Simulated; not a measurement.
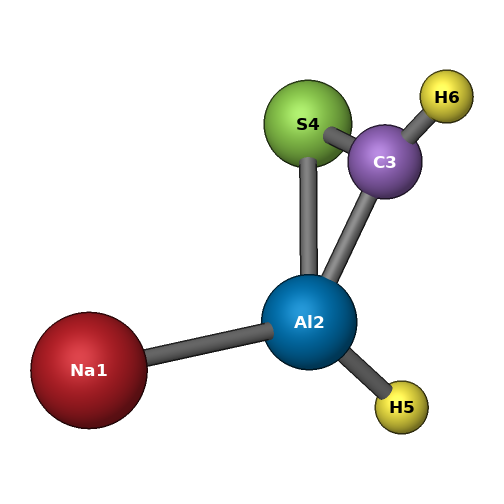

The questions are on Mulliken charges. The computed structure is the end point of a PBE0-D4/def2-TZVP optimisation. No frequency run is at hand to confirm it as a minimum. Properties computed with RKS PBE0-D4/def2-TZVP.

List the Mulliken charges.

| atom | value (e) |
| --- | --- |
| Na1 | 0.30 |
| Al2 | 0.00 |
| C3 | −0.18 |
| S4 | −0.14 |
| H5 | −0.13 |
| H6 | 0.14 |

Mulliken values depend strongly on the basis set and can even reverse the polarity of a bond.

Run time: the PBE0-D4/def2-TZVP relaxation behind this (6 atoms in its input) took 76 s (wall time) on 2 threads of Arm Neoverse V2. The host was shared, and the program was a development build.
